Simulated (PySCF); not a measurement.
## C$_{9}$H$_{19}$AlN$_{2}$: excited-state calculation

System: C$_{9}$H$_{19}$AlN$_{2}$ (AlMe2(nacnacMe)).
Method: TDDFT CAM-B3LYP/def2-SVPD, vertical, gas phase, core orbitals frozen in the response (PySCF 2.14.0).

The geometry comes from this level: PBE0-D3(BJ)/def2-SVP. It belongs to a series of runs on one base structure; here: chelate: acac to nacnacMe.

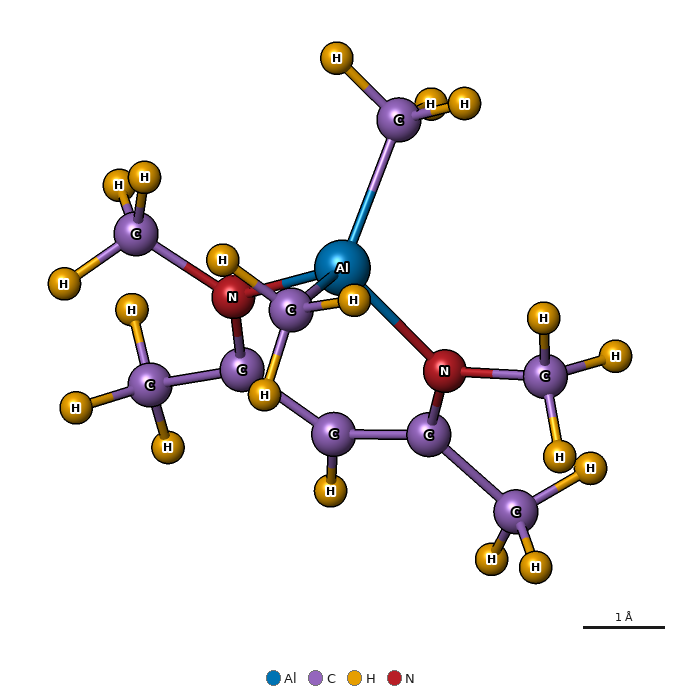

Figure 1. The input geometry (ball-and-stick view, seen at a tilt). Sticks mark near contacts. Bond lengths as drawn: Al–C 1.98 Å, Al–N 1.93 Å, C–C 1.41 to 1.50 Å, C–H 1.09 to 1.10 Å and C–N 1.33 to 1.45 Å.

### Key numbers

```tsv
quantity	value
outcome	converged
total energy	−705.769548 hartree
HOMO	−6.79 eV
LUMO	0.03 eV
dipole moment	3.38 D
mean polarisability	154.91 a.u.
lowest singlet excitation	4.00 eV
hardware	2 CPU threads, shared host
wall time	1.8 min (CPU time 4.1 min)
peak memory	3.2 GiB
```

### The input
```
{"job": {"kind": "uv", "xc": "CAM-B3LYP", "basis": "def2-SVPD", "ip": false, "nstates": 15}, "charge": 0, "multiplicity": 1}
Al     0.998597     0.015898     0.804802
C      0.778016     0.031457     2.769909
H     -0.281234     0.093559     3.073479
H      1.298429     0.887696     3.234619
H      1.197237    -0.871947     3.247127
C      2.854831     0.032520     0.124705
H      3.422318    -0.861424     0.438995
H      3.425984     0.899527     0.501958
H      2.899379     0.071520    -0.977268
N     -0.033507     1.428281    -0.003650
C      0.378407     2.770823     0.346075
C     -1.056506     1.242233    -0.827730
C     -1.771199     2.439226    -1.388381
C     -1.521211    -0.026698    -1.216304
C     -1.018585    -1.279570    -0.821938
C     -1.692710    -2.499637    -1.383211
N      0.005851    -1.431449     0.007009
C      0.458592    -2.759965     0.360606
H      0.700138     3.357442    -0.531879
H      1.235231     2.721782     1.034343
H     -0.417415     3.338533     0.858629
H     -2.191670     3.059274    -0.580722
H     -1.078207     3.082322    -1.953550
H     -2.587789     2.139395    -2.055198
H     -2.367250    -0.040804    -1.901795
H     -2.514856    -2.226880    -2.054712
H     -2.097023    -3.131592    -0.576637
H     -0.976226    -3.120848    -1.943604
H      0.820554    -3.329770    -0.512857
H     -0.327127    -3.358594     0.852769
H      1.297534    -2.683049     1.067901
```

The first line tells a small driver script what to run in PySCF; the rest is the geometry in Å.

Launch command:
```bash
OMP_NUM_THREADS=2 python <driver script> task.json out
```

### Log
```
coarse grid: 25304 points
cycle   1  E = -705.5481482572  dE =  1.433e+00  |g| = 6.120e-01  |ddm| = 1.269e+01
cycle   2  E = -705.5644127305  dE = -1.626e-02  |g| = 5.984e-01  |ddm| = 2.578e+00
cycle   3  E = -705.6470428126  dE = -8.263e-02  |g| = 1.004e-01  |ddm| = 1.239e+00
cycle   4  E = -705.6487054414  dE = -1.663e-03  |g| = 5.488e-02  |ddm| = 2.646e-01
cycle   5  E = -705.6494044254  dE = -6.990e-04  |g| = 6.141e-03  |ddm| = 1.253e-01
cycle   6  E = -705.6494141143  dE = -9.689e-06  |g| = 2.108e-03  |ddm| = 2.228e-02
final grid: 236816 points
cycle   7  E = -705.7695435071  dE = -6.844e-05  |g| = 4.284e-03  |ddm| = 2.628e-01
cycle   8  E = -705.7695449190  dE = -1.412e-06  |g| = 3.766e-03  |ddm| = 3.089e-02
cycle   9  E = -705.7695483374  dE = -3.418e-06  |g| = 4.033e-04  |ddm| = 7.684e-03
cycle  10  E = -705.7695483569  dE = -1.952e-08  |g| = 3.341e-04  |ddm| = 1.581e-03
cycle  11  E = -705.7695483810  dE = -2.403e-08  |g| = 5.278e-05  |ddm| = 7.422e-04
cycle  12  E = -705.7695483817  dE = -6.889e-10  |g| = 1.608e-05  |ddm| = 1.625e-04
```

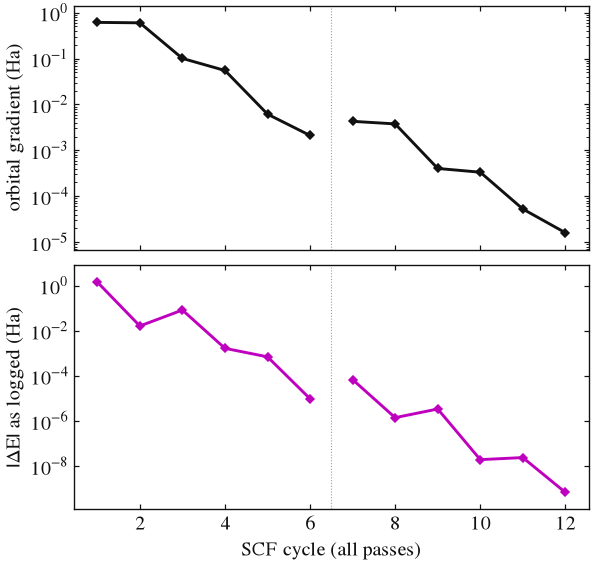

Figure 2. Convergence of the self-consistent field: orbital gradient and size of the energy change against the SCF cycle. The dotted line marks the change from a coarse to the final integration grid. The first 6 cycles use a coarse grid, the final grid takes over at cycle 7, and the field converges after 12 cycles in all.

```
converged SCF energy = -705.7695483817

Static polarisability (au): isotropic 154.908, principal 118.333 161.175 185.215

Singlet excitations
state   eV       nm        f      main configurations
  1   4.0005    309.9   0.24489   H->L 0.98
  2   5.1840    239.2   0.00134   H->L+1 0.89
  3   5.7454    215.8   0.10763   H-1->L 0.99
  4   5.9184    209.5   0.00001   H->L+2 0.94
  5   5.9566    208.1   0.02611   H->L+3 0.71, H->L+4 0.10
  6   6.1760    200.8   0.00032   H-4->L 0.95
  7   6.3247    196.0   0.00001   H-2->L 0.93
  8   6.3983    193.8   0.10463   H->L+5 0.85
  9   6.4214    193.1   0.04036   H->L+4 0.51, H-1->L+1 0.18, H->L+7 0.14
 10   6.6180    187.3   0.00125   H->L+7 0.52, H->L+4 0.26
 11   6.8576    180.8   0.01451   H-1->L+1 0.52, H->L+7 0.22, H->L+3 0.12
 12   6.8699    180.5   0.00000   H->L+6 0.87
 13   6.9809    177.6   0.09052   H-3->L 0.74, H->L+12 0.19
 14   7.2515    171.0   0.29771   H->L+12 0.53, H-3->L 0.22, H->L+11 0.10
 15   7.2992    169.9   0.01244   H->L+8 0.96

Triplet excitations (Tamm-Dancoff, eV): 2.6613 5.1036 5.1252 5.4906
```

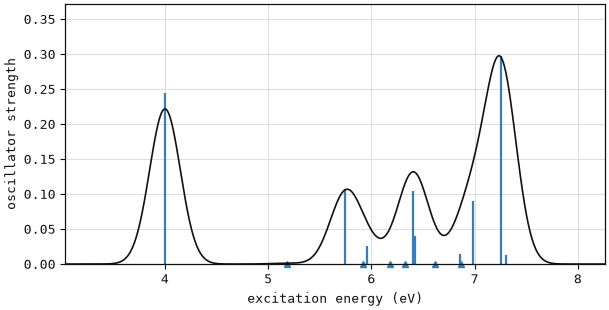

Figure 3. Computed excitations as sticks (degenerate states added up, dark ones marked on the axis), with a Gaussian envelope of 0.35 eV full width at half maximum, scaled to the tallest. Of the 15 states the lowest lies at 4.00 eV (f = 0.245); the strongest line is at 7.25 eV, or 171 nm (f = 0.298).

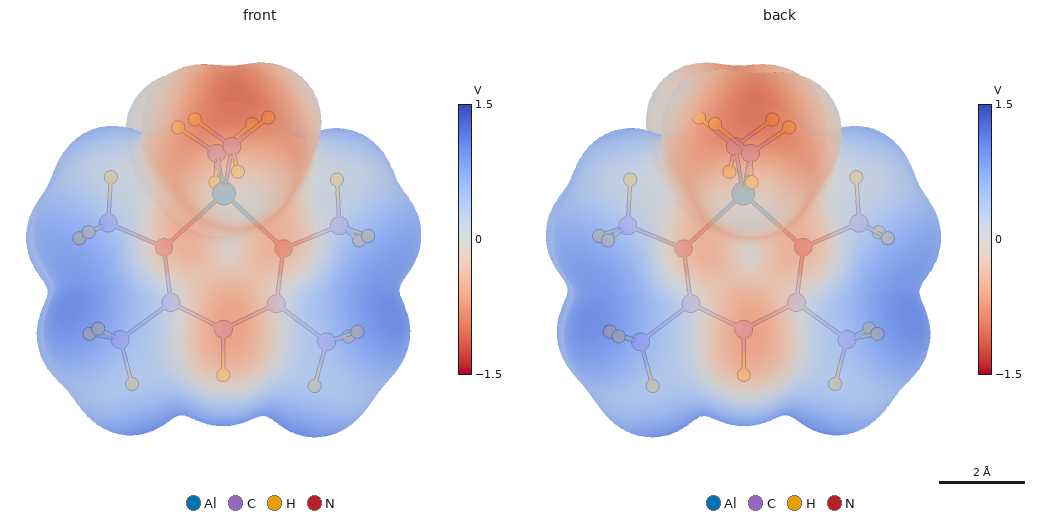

Figure 4. The molecular electrostatic potential painted on the density surface at 0.002 e/bohr³, seen at a tilt and from behind; red is negative and blue positive.

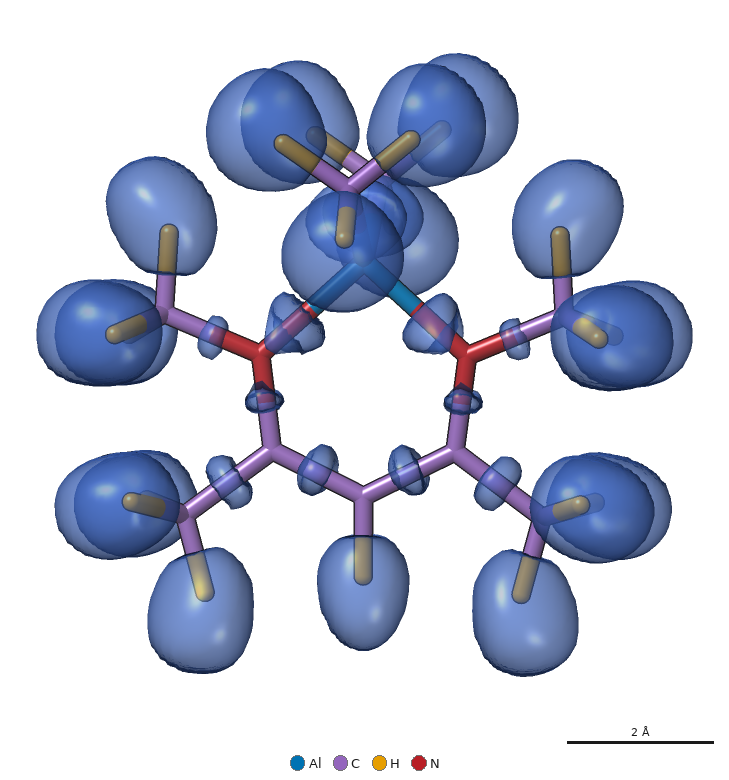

Figure 5. Isosurface of the ELF at 0.85 (blue), seen at a tilt. Core shells and regions of very low density are left out.

Hardware used: 2 threads of AMD EPYC 9R45. The machine was shared with other jobs.
